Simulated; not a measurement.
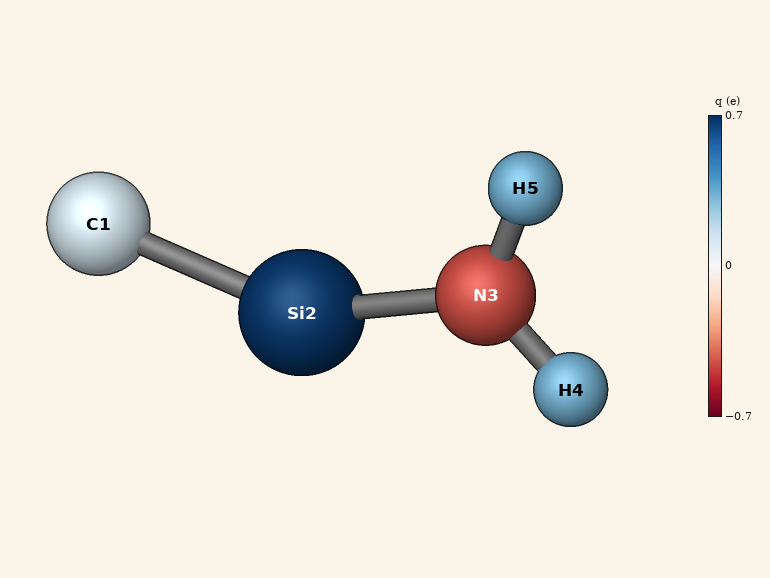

Atoms are coloured by their Mulliken charges. Charge +1, singlet. The computed structure is the end point of a PBE0-D4/def2-TZVP optimisation. No frequency run is at hand to confirm it as a minimum. Properties computed with RKS PBE0-D4/def2-TZVP.

Give the Mulliken charges atom by atom.

| atom | value (e) |
| --- | --- |
| C1 | 0.12 |
| Si2 | 0.68 |
| N3 | −0.45 |
| H4 | 0.33 |
| H5 | 0.33 |

Mulliken values depend strongly on the basis set and can even reverse the polarity of a bond.

Timing: the PBE0-D4/def2-TZVP run behind this (5 atoms in its input) took 60 s of wall time on 2 threads of Intel Xeon Platinum 8488C. The host was shared, and the program was a development build.
